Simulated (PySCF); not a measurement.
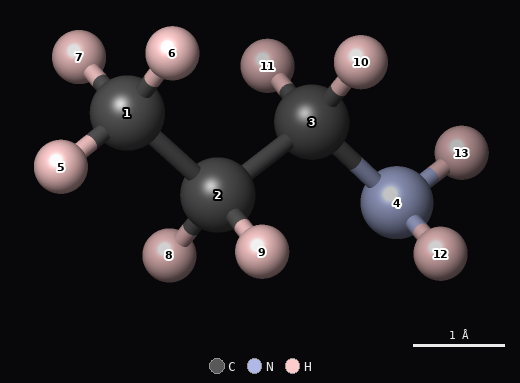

This is the input geometry for a relaxation of C₃H₉N. Style: ball-and-stick. Shown at a tilt.

The start comes from MMFF94s.

Level of theory: PBE0-D3(BJ)/def2-SVP geometry optimisation, gas phase (PySCF).

```xyz
13

C     1.6916    0.1874    0.5020
C     0.4605    0.2063   -0.3909
C    -0.7631   -0.3436    0.3377
N    -1.9268   -0.3228   -0.5407
H     2.5572    0.5847   -0.0374
H     1.5374    0.8005    1.3957
H     1.9291   -0.8325    0.8212
H     0.6619   -0.3885   -1.2902
H     0.2735    1.2360   -0.7190
H    -0.9724    0.2540    1.2318
H    -0.5782   -1.3736    0.6608
H    -2.1257    0.6356   -0.8247
H    -2.7452   -0.6435   -0.0249
```

### Where does the relaxation end?

The largest move after the best rigid fit is that of H13, 0.100 Å. By element the largest moves are H 0.100 Å, C 0.045 Å, N 0.019 Å. Some distances before and after: C2–H9 1.097 → 1.106 Å, C3–N4 1.458 → 1.449 Å, C2–C3 1.527 → 1.520 Å, C2–H8 1.097 → 1.103 Å. Among the angles between lasting bonds that change: N4–C3–H10 109.4° → 114.4°, H10–C3–H11 107.7° → 105.6°, C1–C2–C3 111.4° → 113.4°. The energy falls by 1.23 kcal/mol in 7 geometry steps. The largest force component goes from 0.98 to 0.012 eV/Å.

Final geometry:

```xyz
13

C     1.7056    0.1804    0.4988
C     0.4600    0.2126   -0.3706
C    -0.7830   -0.3030    0.3368
N    -1.9222   -0.3269   -0.5590
H     2.5832    0.5721   -0.0369
H     1.5776    0.7852    1.4113
H     1.9436   -0.8474    0.8176
H     0.6060   -0.3860   -1.2850
H     0.2730    1.2469   -0.7133
H    -0.9377    0.2961    1.2625
H    -0.5916   -1.3357    0.6789
H    -2.1766    0.6226   -0.8272
H    -2.7379   -0.7169   -0.0925
```

The end point in the same view:

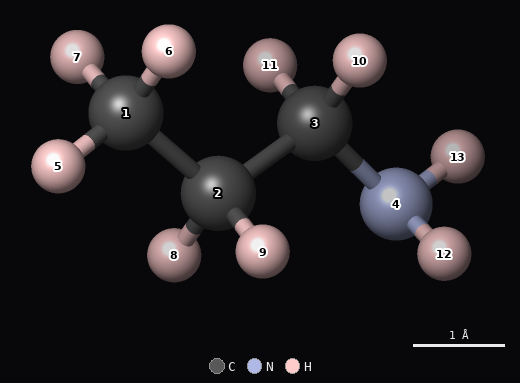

The PBE0-D3(BJ)/def2-SVP geometry optimisation behind this (13 atoms in its input) took 14 s (wall time) on one thread (processor not recorded).
